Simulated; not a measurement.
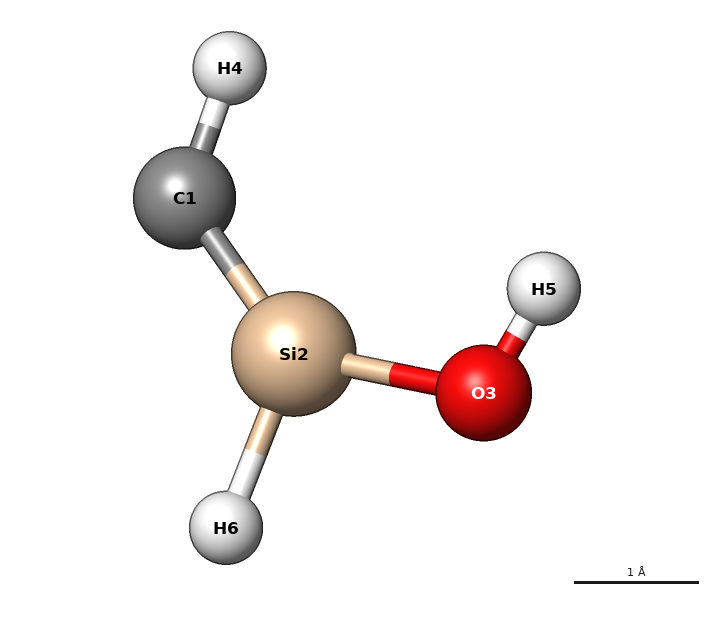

Orthographic view with a scale bar. Charge −1, singlet. The geometry was computed by an optimisation with PBE-D4/def2-SVPD. No frequency run is at hand to confirm it as a minimum.

Write Cartesian coordinates in Å in the frame of the picture: x to the right, y up, z towards the viewer, origin at the mean of the atomic positions.

```xyz
6
CH3OSi
C   -1.15   0.86  -0.77
Si  -0.27  -0.40  -0.04
O    1.27  -0.71   0.79
H   -0.79   1.91  -0.83
H    1.75   0.13   0.84
H   -0.82  -1.80   0.01
```

Time and hardware: the calculation behind this (6 atoms in its input) took 13 s of wall time on 2 threads of Arm Neoverse V2. The host was shared, and the program was a development build.
